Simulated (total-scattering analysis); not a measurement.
# Heating fcc Al: what happens to the pair distribution function

500 atoms of fcc Al were heated step by step at zero pressure. The method: classical molecular dynamics, EAM Ni-Al-H potential (Angelo, Moody and Baskes, Modell. Simul. Mater. Sci. Eng. 3, 289 (1995)). On the left stands the X-ray G(r) at four temperatures, each an average over 5.2 ps, on the right the mean square displacement along one direction.

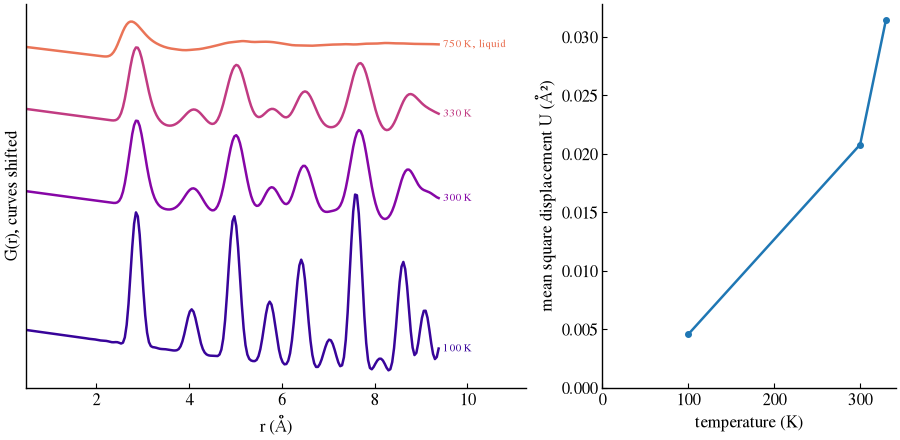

The peaks of G(r) are the distances between atoms; small ripples between them can come from the limited range of Q. Heating makes them wider and lower, since every atom swings further: U of Al grows from 0.021 Å² at 300 K to 0.031 Å² at 330 K. Over that range T rises 1.1-fold and U 1.5-fold, more than in proportion, since the vibrations aren't quite harmonic. The motion is classical, so U goes to zero with the temperature; real atoms keep their zero-point motion. The crystal still holds at 330 K, and the run at 750 K is liquid. A periodic crystal has no surface where melting could begin and overheats, so these runs only say that the potential's melting point lies below 750 K.

Values given without a source come from calculations.

The run (LAMMPS, dynamics of 58001 steps in all, Al, 500 atoms) took 33 s on 1 thread of Arm Neoverse V1, shared host.
